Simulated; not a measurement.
# TiAu2: one candidate of a structure search, part 4 of 4

Where does this trial cell of TiAu2 go when cell and atoms are let free?

DFT PBE, scalar-relativistic, plane waves, PAW. Earlier steps stand in the parts before.

### 5 Full relaxation

The end of the coarse run is made exact in the group found at a tolerance of 0.06 Å and reduced to its primitive cell.

Contents of input.yaml:

```yaml
crystal:
  lattice:
    - [3.0579977036, 0.0, 0.0]
    - [-1.5289988518, 2.648303696, 0.0]
    - [0.0, 0.0, 6.6567364194]
  atoms:
    - { symbol: Ti, position: [0.0, 0.0, 0.0] }
    - { symbol: Au, position: [0.3333333333, 0.6666666667, 0.3177224708] }
    - { symbol: Au, position: [0.6666666667, 0.3333333333, 0.6822775292] }
basis:
  ecutwfc: 420
kpoints:
  mp_grid: { grid: [18, 18, 8] }
hamiltonian:
  xc: pbe
scf:
  occupations: { method: gaussian, width: 0.1 }
output:
  forces: true
  stress: true
  eigenvalues: true
relax:
  adjacent_minimum: "off"
  f_tol: 0.01
  max_steps: 80
  cell: { stress_tol: 0.05 }
```

Launch:

```sh
$ dft run input.yaml --threads 1 --pin off --max-ram 2560MiB --backend cpu --events-out ev --progress --plain --runs-dir out
```

Log:

```text
Warning: RAYON_NUM_THREADS=1 ignored (pool sized by the plan → 1); use --threads N
Engine: dft, x86_64-unknown-linux-gnu
Pseudopotentials: kind: paw
Pseudopotential: Ti, paw, valence charge 12, recommended cutoff 420 eV (normal), Ti.paw
Pseudopotential: Au, paw, valence charge 19, recommended cutoff 420 eV (normal), Au.paw
Functional definition: PBE
  parameter kappa = 0.804
  parameter beta = 0.06672455060314922
  exchange = pbe_x(kappa = kappa, mu = beta*pi^2/3)
  correlation = pbe_c(beta = beta)
Crystal: 3 atoms, lattice volume = 53.910 Å³
Basis set: ecut = 420 eV, 1019 PW (Γ), exchange–correlation on 48×48×90 points (8 copies of the dense FFT grid, shifted against one another)
Bands: 30, of which v1, the nominal top of the filled ones, is band 25 counted from 1 (24 counted from 0)
Symmetry: 12 space group operations
Space group: P-3m1 (ITA 164), of the structure as read, at distance tolerance 3.8e-5 Å
k-points: 266 of 2592
Non-local potential: Ti, projectors of the file, l = 0: 3, l = 1: 2, l = 2: 3, l = 3: 1
Non-local potential: Au, projectors of the file, l = 0: 3, l = 1: 2, l = 2: 2, l = 3: 1
PAW form: soft (Blöchl's): semilocal exchange-correlation on the pseudo side does not see the compensation charge
PAW one-centre angular grid: Ti, 590 points (default); XC on 64 Gauss nodes
PAW one-centre angular grid: Au, 590 points (default); XC on 64 Gauss nodes
Initial density: superposition of atomic densities (neutral atoms: chi_scale 0, normalization atom), corrected by the library's trained network
Initial wavefunctions: pseudopotential atomic-orbital guess
Functional: x = pbe(κ = 0.804, μ = 0.2195149727645171), c = pbe(β = 0.06672455060314922)
SCF iter   1: F=—  HF=-28798.914543 eV  |F-HF|=—  |Δ(HF+E_count)|=         —  Δρ=1.02e-2  dr2=1.47e-1  ethr=1.77e-3  ⟨swp⟩=3.9  Hψ=26273  notcnv=0
preconditioner: auto → Kerker (q_TF=auto, 2.694 Å⁻¹)  [metal: Δε(μ)=0.005 eV  Ē_g=5.957 eV  σ=0.100 eV  W_gap=0.03  n_scr=22 (ndim 8)  ℏωp=25.8 eV  f_vac=0.000  D(μ)=1.86/eV (n_scr^D=10)]
SCF iter   2: F=—  HF=-28798.904699 eV  |F-HF|=—  |Δ(HF+E_count)|=   9.84e-3  Δρ=5.34e-3  dr2=5.20e-2  ethr=2.94e-4  ⟨swp⟩=1.0  Hψ=10108  notcnv=0
SCF iter   3: F=—  HF=-28798.899435 eV  |F-HF|=—  |Δ(HF+E_count)|=   5.26e-3  Δρ=7.86e-4  dr2=1.36e-3  ethr=1.04e-4  ⟨swp⟩=1.2  Hψ=8033  notcnv=0
SCF iter   4: F=—  HF=-28798.899386 eV  |F-HF|=—  |Δ(HF+E_count)|=   5.00e-5  Δρ=2.83e-4  dr2=4.60e-5  ethr=2.72e-6  ⟨swp⟩=2.1  Hψ=10655  notcnv=0
SCF iter   5: F=—  HF=-28798.899419 eV  |F-HF|=—  |Δ(HF+E_count)|=   3.37e-5  Δρ=7.98e-5  dr2=1.08e-5  ethr=9.20e-8  ⟨swp⟩=2.2  Hψ=11213  notcnv=0  defer=1
SCF iter   6: F=—  HF=-28798.899419 eV  |F-HF|=—  |Δ(HF+E_count)|=   5.55e-7  Δρ=2.17e-5  dr2=3.46e-7  ethr=2.16e-8  ⟨swp⟩=2.3  Hψ=11372  notcnv=0  defer=1
SCF iter   7: F=-28798.899419 eV  HF=-28798.899419 eV  |F-HF|=8.76e-9  |Δ(HF+E_count)|=   2.28e-8  Δρ=7.80e-6  dr2=3.80e-8  ethr=2.00e-10  ⟨swp⟩=5.4  Hψ=30475  notcnv=0
SCF 1 converged in 7 iterations: F = -28798.899419 eV  dr2 = 3.80e-8
relax step   1: F+E_penalty+E_count = -28798.89941871 eV  Δ(F+E_penalty+E_count) = +0.000e0 eV  max|allowed force component| = 2.777e-2 eV/Å  Δτ_max = 0.0000 Å  P = +0.085 GPa  Ω = 53.910 Å³  (7 SCF iters, dr2 threshold 1.00e-7 eV, accepted)
Crystal: 3 atoms, lattice volume = 53.824 Å³
Initial density: handed on by an earlier stage of this run
Initial wavefunctions: those handed on with the density
iter 1 solved again at ethr=4.78e-6 eV; its pass at ethr=3.10e-3 eV (dr2=2.39e-3 eV) is discarded
SCF iter   1: F=—  HF=-28798.900643 eV  |F-HF|=—  |Δ(HF+E_count)|=         —  Δρ=1.34e-3  dr2=2.39e-3  ethr=4.78e-6  ⟨swp⟩=1.9  Hψ=35262  notcnv=0
preconditioner: auto → Kerker (q_TF=auto, 2.695 Å⁻¹)  [metal: Δε(μ)=0.012 eV  Ē_g=5.831 eV  σ=0.100 eV  W_gap=0.07  n_scr=22 (ndim 8)  ℏωp=25.8 eV  f_vac=0.000  D(μ)=2.20/eV (n_scr^D=22)]
SCF iter   2: F=—  HF=-28798.900509 eV  |F-HF|=—  |Δ(HF+E_count)|=   1.34e-4  Δρ=7.53e-4  dr2=8.91e-4  ethr=4.77e-6  ⟨swp⟩=1.0  Hψ=7980  notcnv=0
SCF iter   3: F=—  HF=-28798.900422 eV  |F-HF|=—  |Δ(HF+E_count)|=   8.71e-5  Δρ=8.14e-5  dr2=1.44e-5  ethr=1.78e-6  ⟨swp⟩=1.3  Hψ=8118  notcnv=0
SCF iter   4: F=—  HF=-28798.900476 eV  |F-HF|=—  |Δ(HF+E_count)|=   5.44e-5  Δρ=3.37e-5  dr2=7.50e-7  ethr=2.88e-8  ⟨swp⟩=1.9  Hψ=8911  notcnv=0
iter 5 did not close the SCF: its close was put off for the readings that it lacked (scf_convergence_deferred on its scf_iter line)
SCF iter   5: F=-28798.900476 eV  HF=-28798.900476 eV  |F-HF|=2.40e-8  |Δ(HF+E_count)|=   1.59e-7  Δρ=6.75e-6  dr2=4.74e-8  ethr=1.50e-9  ⟨swp⟩=2.2  Hψ=11403  notcnv=0
SCF iter   6: F=-28798.900476 eV  HF=-28798.900476 eV  |F-HF|=4.62e-10  |Δ(HF+E_count)|=  2.33e-10  Δρ=1.60e-6  dr2=1.76e-9  ethr=9.49e-11  ⟨swp⟩=2.1  Hψ=24358  notcnv=0
SCF 2 converged in 6 iterations: F = -28798.900476 eV  dr2 = 1.76e-9
relax step   2: F+E_penalty+E_count = -28798.90047608 eV  Δ(F+E_penalty+E_count) = -1.057e-3 eV  max|allowed force component| = 6.345e-3 eV/Å  Δτ_max = 0.0033 Å  P = +0.000 GPa  Ω = 53.824 Å³  energy of the carried Pulay correction = +2.254e-5 eV  (6 SCF iters, dr2 threshold 3.00e-7 eV, accepted)
Crystal: 3 atoms, lattice volume = 53.680 Å³
Basis set: ecut = 420 eV, 1031 PW (Γ), exchange–correlation on 48×48×90 points (8 copies of the dense FFT grid, shifted against one another)
iter 1 solved again at ethr=8.54e-6 eV; its pass at ethr=3.10e-3 eV (dr2=4.27e-3 eV) is discarded
SCF iter   1: F=—  HF=-28798.901018 eV  |F-HF|=—  |Δ(HF+E_count)|=         —  Δρ=1.98e-3  dr2=4.11e-3  ethr=8.54e-6  ⟨swp⟩=1.9  Hψ=35306  notcnv=0
preconditioner: auto → Kerker (q_TF=auto, 2.696 Å⁻¹)  [metal: Δε(μ)=0.002 eV  Ē_g=5.843 eV  σ=0.100 eV  W_gap=0.01  n_scr=22 (ndim 8)  ℏωp=25.8 eV  f_vac=0.000  D(μ)=2.33/eV (n_scr^D=24)]
SCF iter   2: F=—  HF=-28798.900650 eV  |F-HF|=—  |Δ(HF+E_count)|=   3.67e-4  Δρ=1.11e-3  dr2=1.47e-3  ethr=8.21e-6  ⟨swp⟩=1.0  Hψ=7980  notcnv=0
SCF iter   3: F=—  HF=-28798.900432 eV  |F-HF|=—  |Δ(HF+E_count)|=   2.18e-4  Δρ=1.28e-4  dr2=3.28e-5  ethr=2.95e-6  ⟨swp⟩=1.5  Hψ=8223  notcnv=0
SCF iter   4: F=—  HF=-28798.900490 eV  |F-HF|=—  |Δ(HF+E_count)|=   5.79e-5  Δρ=5.10e-5  dr2=1.44e-6  ethr=6.56e-8  ⟨swp⟩=1.8  Hψ=8547  notcnv=0
iter 5 did not close the SCF: its close was put off for the readings that it lacked (scf_convergence_deferred on its scf_iter line)
SCF iter   5: F=-28798.900490 eV  HF=-28798.900490 eV  |F-HF|=3.71e-8  |Δ(HF+E_count)|=   2.03e-7  Δρ=1.03e-5  dr2=8.98e-8  ethr=2.89e-9  ⟨swp⟩=2.2  Hψ=11097  notcnv=0
SCF iter   6: F=-28798.900490 eV  HF=-28798.900490 eV  |F-HF|=1.18e-9  |Δ(HF+E_count)|=  7.42e-10  Δρ=2.35e-6  dr2=3.33e-9  ethr=1.80e-10  ⟨swp⟩=2.4  Hψ=27097  notcnv=0
SCF 3 converged in 6 iterations: F = -28798.900490 eV  dr2 = 3.33e-9
relax step   3: F+E_penalty+E_count = -28798.90048969 eV  Δ(F+E_penalty+E_count) = -1.361e-5 eV  max|allowed force component| = 5.179e-2 eV/Å  Δτ_max = 0.0040 Å  P = +0.068 GPa  Ω = 53.680 Å³  energy of the carried Pulay correction = +6.017e-5 eV  (6 SCF iters, dr2 threshold 1.68e-7 eV, rejected (line search))
Crystal: 3 atoms, lattice volume = 53.728 Å³
iter 1 solved again at ethr=2.29e-6 eV; its pass at ethr=3.10e-3 eV (dr2=1.14e-3 eV) is discarded
SCF iter   1: F=—  HF=-28798.901047 eV  |F-HF|=—  |Δ(HF+E_count)|=         —  Δρ=1.20e-3  dr2=9.10e-4  ethr=2.29e-6  ⟨swp⟩=2.0  Hψ=34699  notcnv=0
preconditioner: auto → Kerker (q_TF=auto, 2.696 Å⁻¹)  [metal: Δε(μ)=0.006 eV  Ē_g=5.862 eV  σ=0.100 eV  W_gap=0.04  n_scr=22 (ndim 8)  ℏωp=25.8 eV  f_vac=0.000  D(μ)=2.25/eV (n_scr^D=22)]
SCF iter   2: F=—  HF=-28798.900881 eV  |F-HF|=—  |Δ(HF+E_count)|=   1.66e-4  Δρ=6.62e-4  dr2=2.87e-4  ethr=1.82e-6  ⟨swp⟩=1.0  Hψ=7986  notcnv=0
SCF iter   3: F=—  HF=-28798.900791 eV  |F-HF|=—  |Δ(HF+E_count)|=   9.02e-5  Δρ=8.21e-5  dr2=7.63e-6  ethr=5.74e-7  ⟨swp⟩=2.0  Hψ=11307  notcnv=0
SCF iter   4: F=—  HF=-28798.900851 eV  |F-HF|=—  |Δ(HF+E_count)|=   6.07e-5  Δρ=3.41e-5  dr2=5.26e-7  ethr=1.53e-8  ⟨swp⟩=2.0  Hψ=11319  notcnv=0
SCF iter   5: F=—  HF=-28798.900851 eV  |F-HF|=—  |Δ(HF+E_count)|=   9.50e-8  Δρ=8.06e-6  dr2=3.62e-8  ethr=1.05e-9  ⟨swp⟩=2.4  Hψ=14059  notcnv=0
SCF iter   6: F=—  HF=-28798.900851 eV  |F-HF|=—  |Δ(HF+E_count)|=   4.62e-9  Δρ=2.46e-6  dr2=5.23e-9  ethr=7.25e-11  ⟨swp⟩=2.7  Hψ=14468  notcnv=0
SCF iter   7: F=—  HF=-28798.900851 eV  |F-HF|=—  |Δ(HF+E_count)|=  6.33e-10  Δρ=6.47e-7  dr2=4.41e-10  ethr=1.05e-11  ⟨swp⟩=2.0  Hψ=11448  notcnv=0
SCF iter   8: F=—  HF=-28798.900851 eV  |F-HF|=—  |Δ(HF+E_count)|=  7.28e-12  Δρ=2.33e-7  dr2=5.94e-11  ethr=1.00e-12  ⟨swp⟩=2.0  Hψ=10891  notcnv=0
SCF iter   9: F=-28798.900851 eV  HF=-28798.900851 eV  |F-HF|=1.82e-11  |Δ(HF+E_count)|=  3.64e-12  Δρ=5.15e-8  dr2=1.59e-12  ethr=1.00e-12  ⟨swp⟩=5.4  Hψ=32863  notcnv=0
SCF 4 converged in 9 iterations: F = -28798.900851 eV  dr2 = 1.59e-12
relax step   4: F+E_penalty+E_count = -28798.90085138 eV  Δ(F+E_penalty+E_count) = -3.753e-4 eV  max|allowed force component| = 1.564e-2 eV/Å  Δτ_max = 0.0033 Å  P = -0.031 GPa  Ω = 53.728 Å³  energy of the carried Pulay correction = +4.746e-5 eV  (9 SCF iters, accepted)
Crystal: 3 atoms, lattice volume = 53.695 Å³
iter 1 solved again at ethr=3.76e-7 eV; its pass at ethr=3.10e-3 eV (dr2=1.88e-4 eV) is discarded
SCF iter   1: F=—  HF=-28798.900867 eV  |F-HF|=—  |Δ(HF+E_count)|=         —  Δρ=3.89e-4  dr2=1.62e-4  ethr=3.76e-7  ⟨swp⟩=2.1  Hψ=33966  notcnv=0
preconditioner: auto → Kerker (q_TF=auto, 2.696 Å⁻¹)  [metal: Δε(μ)=0.008 eV  Ē_g=5.855 eV  σ=0.100 eV  W_gap=0.05  n_scr=22 (ndim 8)  ℏωp=25.8 eV  f_vac=0.000  D(μ)=2.28/eV (n_scr^D=22)]
SCF iter   2: F=—  HF=-28798.900853 eV  |F-HF|=—  |Δ(HF+E_count)|=   1.39e-5  Δρ=2.10e-4  dr2=5.41e-5  ethr=3.23e-7  ⟨swp⟩=1.0  Hψ=7980  notcnv=0
SCF iter   3: F=—  HF=-28798.900908 eV  |F-HF|=—  |Δ(HF+E_count)|=   5.49e-5  Δρ=2.79e-5  dr2=1.84e-6  ethr=1.08e-7  ⟨swp⟩=1.4  Hψ=8164  notcnv=0
SCF iter   4: F=—  HF=-28798.900906 eV  |F-HF|=—  |Δ(HF+E_count)|=   1.78e-6  Δρ=1.07e-5  dr2=6.96e-8  ethr=3.68e-9  ⟨swp⟩=1.5  Hψ=8233  notcnv=0
iter 5 did not close the SCF: its close was put off for the readings that it lacked (scf_convergence_deferred on its scf_iter line)
SCF iter   5: F=-28798.900906 eV  HF=-28798.900906 eV  |F-HF|=2.11e-9  |Δ(HF+E_count)|=   1.36e-8  Δρ=2.98e-6  dr2=5.10e-9  ethr=1.39e-10  ⟨swp⟩=2.0  Hψ=11338  notcnv=0
SCF iter   6: F=-28798.900906 eV  HF=-28798.900906 eV  |F-HF|=2.80e-10  |Δ(HF+E_count)|=  4.00e-10  Δρ=7.43e-7  dr2=4.22e-10  ethr=1.02e-11  ⟨swp⟩=2.0  Hψ=26442  notcnv=0
SCF 5 converged in 6 iterations: F = -28798.900906 eV  dr2 = 4.22e-10
relax step   5: F+E_penalty+E_count = -28798.90090645 eV  Δ(F+E_penalty+E_count) = -5.507e-5 eV  max|allowed force component| = 3.339e-4 eV/Å  Δτ_max = 0.0015 Å  P = +0.032 GPa  Ω = 53.695 Å³  energy of the carried Pulay correction = +5.629e-5 eV  (6 SCF iters, dr2 threshold 1.53e-8 eV, accepted)
Initial wavefunctions: pseudopotential atomic-orbital guess (no wavefunctions were taken with the density)
iter 1 solved again at ethr=7.51e-9 eV; its pass at ethr=3.10e-3 eV (dr2=3.76e-6 eV) is discarded
SCF iter   1: F=—  HF=-28798.900773 eV  |F-HF|=—  |Δ(HF+E_count)|=         —  Δρ=1.36e-4  dr2=2.51e-7  ethr=7.51e-9  ⟨swp⟩=4.0  Hψ=52374  notcnv=0
preconditioner: auto → Kerker (q_TF=auto, 2.696 Å⁻¹)  [metal: Δε(μ)=0.005 eV  Ē_g=5.860 eV  σ=0.100 eV  W_gap=0.03  n_scr=22 (ndim 8)  ℏωp=25.8 eV  f_vac=0.000  D(μ)=2.27/eV (n_scr^D=22)]
SCF iter   2: F=—  HF=-28798.900866 eV  |F-HF|=—  |Δ(HF+E_count)|=   9.30e-5  Δρ=6.91e-5  dr2=6.43e-8  ethr=5.01e-10  ⟨swp⟩=2.0  Hψ=11802  notcnv=0
SCF iter   3: F=—  HF=-28798.900875 eV  |F-HF|=—  |Δ(HF+E_count)|=   9.21e-6  Δρ=1.45e-6  dr2=3.02e-10  ethr=1.29e-10  ⟨swp⟩=2.5  Hψ=12121  notcnv=0
SCF iter   4: F=—  HF=-28798.900875 eV  |F-HF|=—  |Δ(HF+E_count)|=   1.96e-9  Δρ=4.23e-7  dr2=6.84e-11  ethr=1.00e-12  ⟨swp⟩=1.2  Hψ=8069  notcnv=0
iter 5 did not close the SCF: its close was put off for the readings that it lacked (scf_convergence_deferred on its scf_iter line)
SCF iter   5: F=-28798.900875 eV  HF=-28798.900875 eV  |F-HF|=0.00e0  |Δ(HF+E_count)|=  4.37e-11  Δρ=7.93e-8  dr2=5.04e-12  ethr=1.00e-12  ⟨swp⟩=1.0  Hψ=7980  notcnv=0
iter 6 did not close the SCF: its close was put off for the readings that it lacked (scf_convergence_deferred on its scf_iter line)
SCF iter   6: F=-28798.900875 eV  HF=-28798.900875 eV  |F-HF|=1.46e-11  |Δ(HF+E_count)|=  7.28e-12  Δρ=2.06e-8  dr2=3.71e-13  ethr=1.00e-12  ⟨swp⟩=1.0  Hψ=7980  notcnv=0
iter 7 did not close the SCF: its close was put off for the readings that it lacked (scf_convergence_deferred on its scf_iter line)
SCF iter   7: F=-28798.900875 eV  HF=-28798.900875 eV  |F-HF|=1.09e-11  |Δ(HF+E_count)|=  3.64e-12  Δρ=3.21e-9  dr2=4.16e-15  ethr=1.00e-12  ⟨swp⟩=1.0  Hψ=7980  notcnv=0
iter 8 did not close the SCF: its close was put off for the readings that it lacked (scf_convergence_deferred on its scf_iter line)
SCF iter   8: F=-28798.900875 eV  HF=-28798.900875 eV  |F-HF|=3.64e-12  |Δ(HF+E_count)|=  1.09e-11  Δρ=9.38e-10  dr2=2.87e-16  ethr=1.00e-12  ⟨swp⟩=1.0  Hψ=7980  notcnv=0
SCF iter   9: F=-28798.900875 eV  HF=-28798.900875 eV  |F-HF|=7.28e-12  |Δ(HF+E_count)|=  7.28e-12  Δρ=3.69e-10  dr2=1.04e-16  ethr=1.00e-12  ⟨swp⟩=2.0  Hψ=19300  notcnv=0
SCF 6 converged in 9 iterations: F = -28798.900875 eV  dr2 = 1.04e-16
relax step   6: F+E_penalty+E_count = -28798.90087519 eV  Δ(F+E_penalty+E_count) = +3.126e-5 eV  max|allowed force component| = 3.358e-4 eV/Å  Δτ_max = 0.0000 Å  P = +0.033 GPa  Ω = 53.695 Å³  stress off target by 4.93e-2 GPa  SCF on the basis re-selected at this cell (its energy is not comparable with the rows above)  (9 SCF iters)
basis re-selected at this cell: Δ(F+E_penalty+E_count) = +3.126e-5 eV, ΔP = +0.000 GPa vs the last step (what re-selecting the basis moved, of the pressure what is left beyond the Pulay correction that the steps carried, after the strain that the cell walked since its last selection, with what the two solves' SCF thresholds leave and, on support functions, any second-order correction that the steps lacked; it is no measure of the basis error at this ecutwfc). This SCF's stress stands 4.93e-2 GPa from its target on what of the cell is left free (relax.cell.stress_tol is 5.00e-2 GPa) and its largest allowed force component is 3.36e-4 eV/Å (relax.f_tol is 1.00e-2 eV/Å): within both
SCF converged after 9 iterations
Free energy (F): -28798.900875 eV
Harris-Foulkes:  -28798.900875 eV  (|F-HF|=7.28e-12)
Internal energy: -28798.889510 eV  (E = F + TS)
E sigma→0 (E₀):  -28798.895192 eV
Entropy (-TS):   -0.011365 eV (-3.788 meV/atom)
Fermi energy:    17.469361 eV
--- Per-component energies (eV) ---
  E_band       = -657.378517
  E_kinetic    = 1480.329744
  E_local      = -4646.708323  (includes V_loc(G=0)·N_el)
  E_nonlocal   = 153.361939
  E_hartree    = 1960.463888
  E_xc         = -554.023708
  E_vxc        = -673.087609  (∫ρ·V_xc dr)
  E_paw        = -20459.427451  (= ΣΔE_a)
  E_vpaw       = -892.204968  (= ΣTr[D̂ρ^β])
  E_aug_tail   = 0.002924  (compensation charges beyond the density's cutoff)
  E_ewald      = -6732.888523
  E_smearing   = -0.011365  (= −TS)
  E_closure    = -0.000000  (closes the sum)
  Σ components = -28798.900875   (vs F -28798.900875, Δ=0.00e0)
--- Forces (eV/Å), atoms counted from 1 ---
  atom   1  Ti     0.00000000     0.00000000     0.00000000
  atom   2  Au     0.00000000    -0.00000000     0.00033575
  atom   3  Au     0.00000000     0.00000000    -0.00033575
  max |Σ_I F_I| component: 1.85e-17 eV/Å
--- Stress (GPa, compression-positive) ---
        0.024265       0.000000      -0.000000
        0.000000       0.024265      -0.000000
        0.000000      -0.000000       0.049284
  P = ⅓ Tr σ = 0.0326 GPa (0.326 kbar)
--- Band table (eV; the first three rows and the last of 266) ---
  k-point 0: bands = ["-88.2923", "-88.2891", "-39.9146", "-39.7660", "-39.7258", "-39.6445", "-39.6445", "-39.6335", "-39.6335", "-16.1968", "-15.8134", "-15.8134", "8.6309", "10.5285", "11.9341", "12.7902", "12.7902", "12.8792", "12.8792", "13.6442", "13.6442", "14.0473", "14.2155", "14.2748", "14.2748", "17.5645", "18.2632", "18.2632", "19.3578", "19.3578"]
  k-point 1: bands = ["-88.2923", "-88.2891", "-39.9116", "-39.7781", "-39.7169", "-39.6445", "-39.6445", "-39.6335", "-39.6335", "-16.1968", "-15.8134", "-15.8134", "8.6860", "10.4855", "11.9092", "12.7994", "12.7994", "12.8770", "12.8770", "13.3778", "13.6580", "13.6580", "14.2443", "14.2443", "15.0149", "17.5653", "18.2669", "18.2669", "19.3712", "19.3712"]
  k-point 2: bands = ["-88.2923", "-88.2891", "-39.9028", "-39.8003", "-39.7034", "-39.6445", "-39.6445", "-39.6335", "-39.6335", "-16.1969", "-15.8134", "-15.8134", "8.8413", "10.3520", "11.8202", "12.8164", "12.8164", "12.8710", "12.8781", "12.8781", "13.6963", "13.6963", "14.1647", "14.1647", "15.8917", "17.5820", "18.2748", "18.2748", "19.4042", "19.4042"]
  k-point 265: bands = ["-88.2868", "-88.2868", "-39.7915", "-39.7915", "-39.7867", "-39.7124", "-39.6981", "-39.6981", "-39.6616", "-16.1409", "-16.0468", "-16.0468", "11.9202", "11.9202", "11.9606", "12.4644", "12.6125", "12.6125", "12.7545", "13.6995", "13.6995", "13.8394", "16.8816", "16.8816", "17.5989", "17.5989", "19.1103", "20.9517", "20.9910", "20.9910"]
--- Relaxed structure (5 steps of the walk, 4 accepted, 1 SCFs on fresh bases) ---
  F+E_penalty+E_count = -28798.90087519 eV   max|allowed force component| = 3.358e-4 eV/Å   (the final SCF, on the basis selected at the relaxed cell)
  cell:  # Å, volume = 53.6948 Å³
    - [3.0374351471451835, 2.0787117759339106e-34, 6.387120149256668e-19]
    - [-1.5187175735725917, 2.6304959997754533, -3.1935600746283266e-19]
    - [1.390366489250293e-18, -4.5249989455808695e-34, 6.7202825393863925]
  atoms:
    - { symbol: Ti, position: [5.403734273152154e-35, 1.0807468546304307e-34, -4.343278163859273e-20] }
    - { symbol: Au, position: [0.3333333333333333, 0.6666666666666666, 0.31849508326192166] }
    - { symbol: Au, position: [0.6666666666666666, 0.3333333333333333, 0.6815049167380782] }
```

Run time: 94 s. Hardware: 1 thread of Intel Xeon at 2.80GHz (Skylake/Cascade Lake), shared host; peak memory 0.67 GiB.

Step by step:

| step | E - E(step 1) (eV/cell) | largest force component (eV/Å) | pressure (GPa) | volume (Å³) |
| --- | --- | --- | --- | --- |
| 1 | 0.0000 | 0.0278 | 0.08 | 53.91 |
| 2 | -0.0011 | 0.0063 | 0.00 | 53.82 |
| 3 | -0.0011 | 0.0518 | 0.07 | 53.68 |
| 4 | -0.0014 | 0.0156 | -0.03 | 53.73 |
| 5 | -0.0015 | 0.0003 | 0.03 | 53.69 |
| 6 | -0.0015 | 0.0003 | 0.03 | 53.69 |

Step 1 is the start. Step 6 repeats the geometry before it on a plane-wave basis chosen anew for that cell, so its energy need not be comparable with the rows above. Step 3 was tried and not accepted.

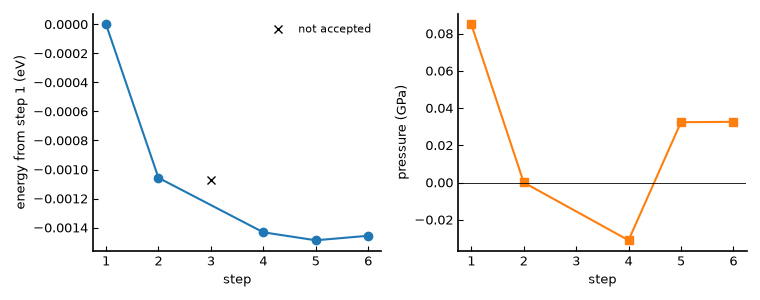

Energy and pressure along the relaxation.

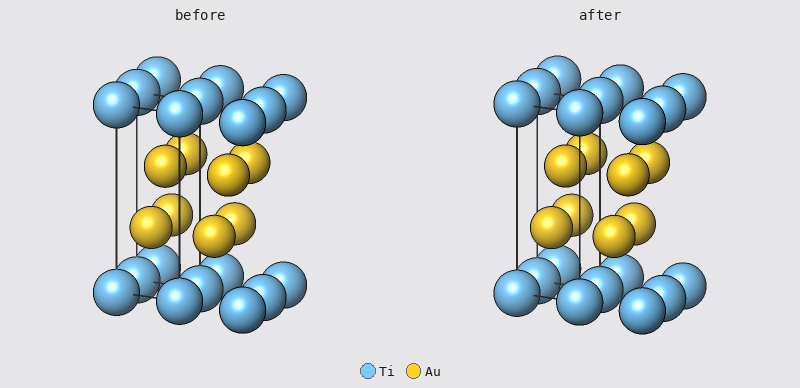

The structure before (left) and after (right) the relaxation, drawn at the same scale. The change is too small to see at this scale.

|  | before | after | change |
| --- | --- | --- | --- |
| a (Å) | 3.058 | 3.037 | -0.7 % |
| b (Å) | 3.058 | 3.037 | -0.7 % |
| c (Å) | 6.657 | 6.720 | +1.0 % |
| volume (Å³/atom) | 17.97 | 17.90 | -0.4 % |
| shortest distance (Å) | 2.755 | 2.767 | +0.4 % |
| space group (0.01 Å) | P-3m1 | P-3m1 | same |

Forces and stress were held to the start's 12 operations: a distortion of lower symmetry was not tested.

### 6 What came out

The summary covers parts 1 to 4. Changes of volume or cell count from the first structure of part 1.

| quantity | value |
| --- | --- |
| symmetry at the end (tolerance 0.05 Å) | space group P-3m1 (No. 164) |
| conventional cell | a = 3.037 Å, b = 3.037 Å, c = 6.720 Å, α = 90.00°, β = 90.00°, γ = 120.00° |
| volume | 17.90 Å³/atom |
| energy over the elements | -0.19 eV/atom |
| gap on the mesh | none (metal) |

The space group P-3m1 (No. 164) is kept, and the volume per atom shrinks by 6.5 % from the first guess. A negative formation energy is needed for stability but isn't enough; other structures and compounds were not set against it here. No finished test with a distortion of lower symmetry is shown, so the end may be a saddle point. Spin-orbit coupling is left out for Au. Other magnetic orders were not searched.
